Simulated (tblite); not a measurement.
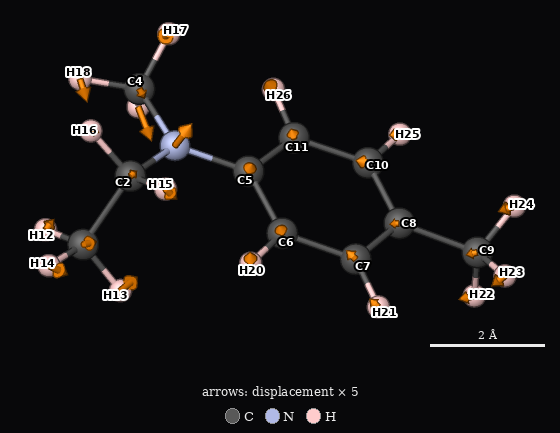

This is a relaxation of C10H15N. The starting structure is drawn; orange arrows show the displacements, 5 times their true length. The two geometries are superimposed by the best rigid fit.

Style: ball-and-stick. Shown from a free direction.

Theory: GFN2-xTB geometry optimisation, gas phase (tblite 0.8.0). 

Question: What did the optimiser do to the structure, and how much energy did it gain?

Answer: An H atom moves most after the best rigid fit: 0.14 Å. By element the largest moves are H 0.14 Å, N 0.13 Å, C 0.07 Å. Near-neighbour distances that change, for instance: C–N 1.468 → 1.443 Å, C–N 1.400 → 1.379 Å, C–C 1.398 → 1.380 Å, C–C 1.416 → 1.400 Å. Bond angles that change, for instance: N–C–H 112.2° → 109.2°, C–C–N 110.6° → 113.5°, H–C–H 105.8° → 108.2°. The energy falls by 0.128 eV in 65 geometry steps.

The GFN2-xTB geometry optimisation behind this (26 atoms in its input) took 1.7 s of wall time on 2 threads of AMD EPYC, with a peak memory of 0.18 GiB. The host was shared with other jobs.
